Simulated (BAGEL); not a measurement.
# CH5AlOS (SMILES [CH3][Al]([OH])[SH]): HF/STO-3G (density fitting with qzvpp-jkfit)

What is the vertical ionisation energy of CH5AlOS at HF/STO-3G (density fitting with qzvpp-jkfit)? 

The calculation is run with BAGEL 1.2.2.

### 1 The molecule

CH5AlOS: 9 atoms, total charge 0, spin state singlet. SMILES: `[CH3][Al]([OH])[SH]`. Geometry: relaxed at PBE0-D4/def2-TZVP. This is one conformer, not always the lowest.

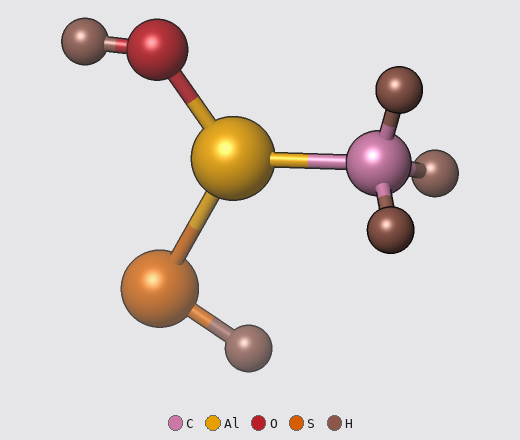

The structure, seen from a chosen angle (carbon pink, aluminium amber, oxygen red, sulfur orange, hydrogen brown).

### 2 A single-point energy at HF/STO-3G (density fitting with qzvpp-jkfit)

The input, calc.json:

```json
{ "bagel": [

{
  "title": "molecule",
  "basis": "sto-3g",
  "df_basis": "qzvpp-jkfit",
  "angstrom": true,
  "geometry": [
    { "atom": "C", "xyz": [   -0.068100,    0.820400,   -1.117800 ] },
    { "atom": "Al", "xyz": [    0.233100,   -0.407800,    0.349600 ] },
    { "atom": "O", "xyz": [    1.608100,   -1.396500,    0.346400 ] },
    { "atom": "S", "xyz": [   -1.137500,   -0.593400,    2.050300 ] },
    { "atom": "H", "xyz": [   -1.009200,    0.601800,   -1.630500 ] },
    { "atom": "H", "xyz": [   -0.128400,    1.853800,   -0.764400 ] },
    { "atom": "H", "xyz": [    0.739400,    0.759000,   -1.850700 ] },
    { "atom": "H", "xyz": [    1.824100,   -2.025500,    1.032100 ] },
    { "atom": "H", "xyz": [   -1.973200,    0.342000,    1.567800 ] }
  ]
},
{
  "title": "hf"
},
{
  "title": "print",
  "file": "orbitals.molden",
  "orbitals": true
}

]}
```

Command:

```bash
BAGEL_NUM_THREADS=1 BAGEL calc.json > calc.out
```

What it wrote:

```text
* using 1 threads per process

  ===============================================================
  ===============================================================

  *** Geometry ***

  { "atom" : "C", "xyz" : [     -0.128690,      1.550331,     -2.112336 ] },
  { "atom" : "Al", "xyz" : [      0.440495,     -0.770630,      0.660648 ] },
  { "atom" : "O", "xyz" : [      3.038869,     -2.639003,      0.654601 ] },
  { "atom" : "S", "xyz" : [     -2.149563,     -1.121363,      3.874505 ] },
  { "atom" : "H", "xyz" : [     -1.907112,      1.137237,     -3.081198 ] },
  { "atom" : "H", "xyz" : [     -0.242641,      3.503174,     -1.444507 ] },
  { "atom" : "H", "xyz" : [      1.397263,      1.434302,     -3.497316 ] },
  { "atom" : "H", "xyz" : [      3.447049,     -3.827640,      1.950386 ] },
  { "atom" : "H", "xyz" : [     -3.728808,      0.646286,      2.962713 ] },

  Number of auxiliary basis functions:      498

  Since a DF basis is specified, we compute 2- and 3-index integrals:
    o Being stored without compression. Storage requirement is 0.004 GB

  Number of basis functions:       33
  Number of electrons      :       48

    * METHOD: MOLECULE                             0.16

  *** RHF ***

  === Nuclear Repulsion ===
   196.3041015270

      * DIIS with orbital gradients will be used.

  === RHF iteration (sto-3g) ===
      0       -746.33518377          0.01572723           0.03
      1       -746.43055274          0.00431040           0.02
      2       -746.43710954          0.00078910           0.02
      3       -746.43745416          0.00010263           0.02
      4       -746.43746071          0.00002308           0.02
      5       -746.43746111          0.00000657           0.02
      6       -746.43746115          0.00000118           0.02
      7       -746.43746115          0.00000033           0.02
      8       -746.43746115          0.00000009           0.02
      9       -746.43746115          0.00000002           0.02
     10       -746.43746115          0.00000000           0.02
    * SCF iteration converged.

    * Permanent dipole moment:
           (    0.005617,    -0.105923,     0.147069) a.u.

    * METHOD: HF                                   0.34

    * METHOD: PRINT                                0.00

  ===============================================================
```

Wall time 0.66 s (1 thread of Arm Neoverse V2, shared host).

### 3 The doublet cation at the same level

The input, input.json:

```json
{ "bagel": [

{
  "title": "molecule",
  "basis": "sto-3g",
  "df_basis": "qzvpp-jkfit",
  "angstrom": true,
  "geometry": [
    { "atom": "C", "xyz": [      -0.068100,       0.820400,      -1.117800 ] },
    { "atom": "Al", "xyz": [       0.233100,      -0.407800,       0.349600 ] },
    { "atom": "O", "xyz": [       1.608100,      -1.396500,       0.346400 ] },
    { "atom": "S", "xyz": [      -1.137500,      -0.593400,       2.050300 ] },
    { "atom": "H", "xyz": [      -1.009200,       0.601800,      -1.630500 ] },
    { "atom": "H", "xyz": [      -0.128400,       1.853800,      -0.764400 ] },
    { "atom": "H", "xyz": [       0.739400,       0.759000,      -1.850700 ] },
    { "atom": "H", "xyz": [       1.824100,      -2.025500,       1.032100 ] },
    { "atom": "H", "xyz": [      -1.973200,       0.342000,       1.567800 ] }
  ]
},

{
  "title": "uhf",
  "charge": 1,
  "nopen": 1
},

{
  "title": "print",
  "file": "orbitals.molden",
  "orbitals": true
}

]}
```

Command:

```bash
BAGEL_NUM_THREADS=1 BAGEL input.json > input.out
```

What it wrote:

```text
* using 1 threads per process

  ===============================================================
  ===============================================================

  *** Geometry ***

  { "atom" : "C", "xyz" : [     -0.128690,      1.550331,     -2.112336 ] },
  { "atom" : "Al", "xyz" : [      0.440495,     -0.770630,      0.660648 ] },
  { "atom" : "O", "xyz" : [      3.038869,     -2.639003,      0.654601 ] },
  { "atom" : "S", "xyz" : [     -2.149563,     -1.121363,      3.874505 ] },
  { "atom" : "H", "xyz" : [     -1.907112,      1.137237,     -3.081198 ] },
  { "atom" : "H", "xyz" : [     -0.242641,      3.503174,     -1.444507 ] },
  { "atom" : "H", "xyz" : [      1.397263,      1.434302,     -3.497316 ] },
  { "atom" : "H", "xyz" : [      3.447049,     -3.827640,      1.950386 ] },
  { "atom" : "H", "xyz" : [     -3.728808,      0.646286,      2.962713 ] },

  Number of auxiliary basis functions:      498

  Since a DF basis is specified, we compute 2- and 3-index integrals:
    o Being stored without compression. Storage requirement is 0.004 GB

  Number of basis functions:       33
  Number of electrons      :       48

    * METHOD: MOLECULE                             0.16

  *** Open-shell HF ***

  === Nuclear Repulsion ===
   196.3041015270

      * DIIS with orbital gradients will be used.

  === UHF iteration (sto-3g) ===
      0       -746.13863863          0.03104923           0.04
      1       -746.22489141          0.01309816           0.04
      2       -746.23768126          0.00490624           0.04
      3       -746.23970753          0.00063502           0.05
      4       -746.23987258          0.00014082           0.05
      5       -746.23989909          0.00004805           0.05
      6       -746.23990647          0.00000973           0.05
      7       -746.23990782          0.00000342           0.05
      8       -746.23990832          0.00000135           0.05
      9       -746.23990851          0.00000068           0.05
     10       -746.23990859          0.00000039           0.04
     11       -746.23990863          0.00000015           0.04
     12       -746.23990863          0.00000008           0.05
     13       -746.23990863          0.00000004           0.05
     14       -746.23990863          0.00000003           0.05
     15       -746.23990863          0.00000002           0.05
     16       -746.23990863          0.00000002           0.05
     17       -746.23990863          0.00000001           0.05
    * SCF iteration converged.

    * S^2 (UHF) is 0.7554

    * Permanent dipole moment:
           (    1.395967,    -0.103029,    -1.309717) a.u.

    * METHOD: UHF                                  0.92

    * METHOD: PRINT                                0.00

  ===============================================================
```

Wall time 1.2 s (1 thread of Arm Neoverse V2, shared host).

### 4 Outcome

Level: HF/STO-3G (density fitting with qzvpp-jkfit).

```
                                          quantity          value
                     singlet CH5AlOS: total energy  -746.43746 Eh
                    singlet CH5AlOS: dipole moment         0.46 D
                      singlet CH5AlOS: HOMO energy       -6.69 eV
                      singlet CH5AlOS: LUMO energy        9.40 eV
                    singlet CH5AlOS: HOMO–LUMO gap       16.09 eV
                      doublet cation: total energy  -746.23991 Eh
                              doublet cation: ⟨S²⟩          0.755
vertical ionisation energy (to the doublet cation)       5.376 eV
```

In words: Removing an electron at fixed nuclei costs 5.38 eV (519 kJ/mol). −ε(HOMO) before ionisation, 6.69 eV, is 1.32 eV above this ionisation energy. In a minimal basis such a difference can be off by several eV, whatever the method.
